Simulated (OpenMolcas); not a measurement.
# RI-MP2/ANO-XS-VDZ (DKH2, Cholesky decomposition) run of B2F4 (diboron tetrafluoride)

Aim: the energy change on altering one bond length of B2F4 (diboron tetrafluoride) at RI-MP2/ANO-XS-VDZ (DKH2, Cholesky decomposition), from 2 runs. 

The results are computed with OpenMolcas 26.06.

### Step 1. The system as given

B2F4 has 6 atoms, charge 0, and is taken as a singlet. SMILES: `FB(F)B(F)F`. The shape is that of a GFN2-xTB optimisation.

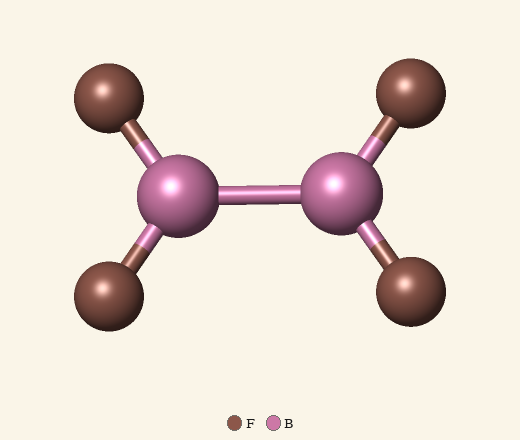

The structure, seen from a chosen angle (fluorine brown, boron pink).

### Step 2. The energy at RI-MP2/ANO-XS-VDZ (DKH2, Cholesky decomposition)

Input file job.input:

```
&GATEWAY
 Coord
 6
 angstrom
 F        0.772690      -0.727760       1.613350
 B        0.286610      -0.709500       0.390460
 F        0.292020      -1.901020      -0.167640
 B       -0.286590       0.709540      -0.390440
 F       -0.775350       0.727110      -1.612260
 F       -0.289380       1.901640       0.166510
 Basis=ANO-XS-VDZ
 Group=NoSym

&SEWARD
 Medium
 Relativistic=R02E00

&SCF
 PrOrbitals=0

&MBPT2
 Frozen=6
```

The run is started by

```bash
$ export MOLCAS_MEM=1860
$ pymolcas job.input > job.log
```

Output:

```text
--- Start Module: gateway ---
[...]
--- Stop Module: gateway /rc=_RC_ALL_IS_WELL_ ---
[...]
      Basis functions           54
[...]
--- Start Module: scf ---
[...]
       Convergence after  10 Iterations
[...]
::    Total SCF energy                               -447.5655208046
[...]
      Total spin, S                                     0.0000000000
[...]
      Total electronic charge=   46.000000
      Total            charge=   -0.000000
[...]
      Dipole Moment (debye):
      Origin of the operator (angstrom)=   -0.0000   -0.0000   -0.0000
                   X=  6.1580E-05               Y=  1.1469E-04               Z= -1.2899E-05           Total=  1.3081E-04
      Quadrupole Moment (debye*angstrom):
[...]
--- Stop Module: scf /rc=_RC_ALL_IS_WELL_ ---
[...]
--- Start Module: mbpt2 ---
[...]
WARNING!
Default frozen orbitals as non valence orbitals is overwritten by user input.
Default values:   6
[...]
       Reference weight ( Cref**2 )         =        0.86734
::    Total MBPT2 energy                             -448.1159037821
[...]
--- Stop Module: mbpt2 /rc=_RC_ALL_IS_WELL_ ---
[...]
```

Run time: 2.8 s. Hardware: 1 thread of Arm Neoverse V1, shared host; peak memory 0.082 GiB.

### Step 3. The distorted shape at the same level

Input file job.input:

```
&gateway
coord
6
angstrom
F        0.830022      -0.869693       1.691456
B        0.343942      -0.851433       0.468566
F        0.349352      -2.042953      -0.089534
B       -0.286590       0.709540      -0.390440
F       -0.775350       0.727110      -1.612260
F       -0.289380       1.901640       0.166510
basis=ANO-XS-VDZ
group=NoSym
&seward
medium
relativistic=R02E00
&scf
prorbitals=0
&mbpt2
frozen=6
```

The run is started by

```bash
$ export MOLCAS_MEM=1860
$ pymolcas job.input > job.log
```

Output:

```text
--- Start Module: gateway ---
[...]
--- Stop Module: gateway /rc=_RC_ALL_IS_WELL_ ---
[...]
      Basis functions           54
[...]
--- Start Module: scf ---
[...]
       Convergence after  10 Iterations
[...]
::    Total SCF energy                               -447.5550463777
[...]
      Total spin, S                                     0.0000000000
[...]
      Total electronic charge=   46.000000
      Total            charge=   -0.000000
[...]
      Dipole Moment (debye):
      Origin of the operator (angstrom)=    0.0287   -0.0710    0.0390
                   X=  5.5075E-05               Y=  1.1284E-04               Z= -2.2220E-05           Total=  1.2752E-04
      Quadrupole Moment (debye*angstrom):
[...]
--- Stop Module: scf /rc=_RC_ALL_IS_WELL_ ---
[...]
--- Start Module: mbpt2 ---
[...]
WARNING!
Default frozen orbitals as non valence orbitals is overwritten by user input.
Default values:   6
[...]
       Reference weight ( Cref**2 )         =        0.86602
::    Total MBPT2 energy                             -448.1071785742
[...]
--- Stop Module: mbpt2 /rc=_RC_ALL_IS_WELL_ ---
[...]
```

Run time: 2.7 s. Hardware: 1 thread of Arm Neoverse V1, shared host; peak memory 0.082 GiB.

### Step 4. What came out

At RI-MP2/ANO-XS-VDZ (DKH2, Cholesky decomposition), 6 core orbitals frozen:

| quantity | value |
| --- | --- |
| first shape: total energy | -448.11590 Eh |
| first shape: dipole moment (mean-field density) | 0.00 D |
| first shape: HOMO energy (Hartree–Fock orbitals) | -15.05 eV |
| first shape: LUMO energy (Hartree–Fock orbitals) | 0.71 eV |
| first shape: HOMO–LUMO gap (Hartree–Fock orbitals) | 15.77 eV |
| first shape: correlation energy (6 core orbitals frozen) | -550.4 mEh |
| distorted shape: total energy | -448.10718 Eh |
| distorted shape: dipole moment (mean-field density) | 0.00 D |
| distorted shape: HOMO energy (Hartree–Fock orbitals) | -14.36 eV |
| distorted shape: LUMO energy (Hartree–Fock orbitals) | 0.95 eV |
| distorted shape: HOMO–LUMO gap (Hartree–Fock orbitals) | 15.31 eV |
| distorted shape: correlation energy (6 core orbitals frozen) | -552.1 mEh |
| energy change with the B2–B4 bond stretched from 1.718 to 1.890 Å | 0.237 eV |

What this shows: With the B2–B4 bond stretched from 1.718 to 1.890 Å the energy rises by 0.24 eV (22.9 kJ/mol). The first shape isn't relaxed at this level, so the change isn't measured from a minimum.
